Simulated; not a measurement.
# 1T-PbBrI monolayer: dipole of the cell against applied field, fitted and tested on a withheld row

System: 1T-PbBrI monolayer, 1 I, 1 Pb and 1 Br in the cell. Cell as run: a = 4.473, b = 4.473, c = 21.602 Å, angles 90.0, 90.0, 120.0°, 3 atoms. From the study “1T-PbBrI monolayer in a perpendicular field”.

Method: plane-wave DFT, PBE-D3(BJ), built-in PAW; response to a field along the normal, atoms held. The program's warnings: xc potential rough in thin density. Semilocal functionals give gaps that are too small, and excitons are not included. The field series itself is without spin-orbit coupling.

Results; the value marked ? is withheld:

```tsv
applied field (V/Å)	dipole of the cell (e·Å)
-0.2	?
-0.1	-0.0743
0	-0.0240
0.1	0.0263
0.2	0.0766
0.35	0.1521
```

Q: Choose a law, fit it, and give the withheld dipole of the cell (applied field = -0.2 V/Å).

**Law.** In a weak field the induced dipole is proportional to the field, so the points should lie on a straight line whose intercept is the permanent dipole. In symbols, p = c0 + c1 F, with dipole of the cell in e·Å.

**Fit.** Least squares on 5 rows: the means are 0.11 for F and 0.03134 for the value; the sums about the means are Sxx = 0.122 and Sxy = 0.061378. So c1 = Sxy/Sxx = 0.503098 and c0 = 0.03134 − c1 × 0.11 = -0.024001.

```tsv
applied field (V/Å)	computed	fit	computed − fit
-0.1	-0.0743	-0.07431	0.00001
0	-0.0240	-0.02400	0.00000
0.1	0.0263	0.02631	-0.00001
0.2	0.0766	0.07662	-0.00002
0.35	0.1521	0.15208	0.00002
```

The slope, 0.503 e Å²/V, is the response of the cell; times 14.40 eV Å it is a polarisability volume α of 7.24 Å³. Over the cell's area of 17.33 Å², 4πα/A = 5.25 Å, which in a slab model is d (1 − 1/ε).

**Prediction.** At applied field = -0.2 V/Å the law predicts -0.12462 e·Å. The computed value is -0.1245 e·Å, 0.00012 above the prediction (0.1 % of it). The row lies beyond the fitted rows, so this is an extrapolation. The miss is 9.4 times the rms residual of the fit, 0.00001.

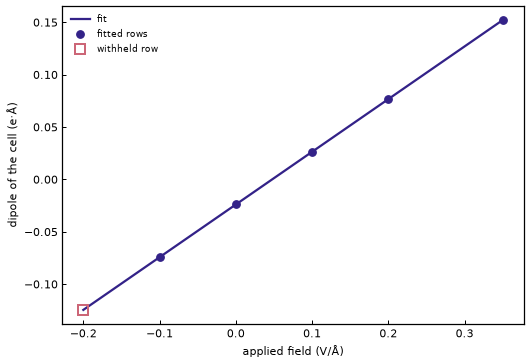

The rows, the fitted law and the withheld row.

Wall times in the study that this comes from, which may hold more runs than are used here (PBE-D3(BJ), PbIBr, 3 atoms, k-mesh 12×12×1, cutoff 420 eV), all on 4 threads of AMD EPYC 7R43 (Zen 3), shared host:

| run | runs | wall time |
| --- | --- | --- |
| SCF, bands and DOS | 2 | 11 s each |
| SCF and bands | 4 | 7.3 to 8 s each |

[Logs are printed without paths, hosts, clocks, repeated set-up lines and the standing remarks that a program may print on its own settings, such as how far it seeks lower states.]

[Hosts, paths, dates, database ids (printed as entryN), source tags and the programs' standing remarks are cut or masked in the printed files.]

[Maps of the electrostatic potential energy from the program leave out the sawtooth potential of an applied field or a dipole correction, so their vacuum need not be flat; planar profiles and work functions include it.]
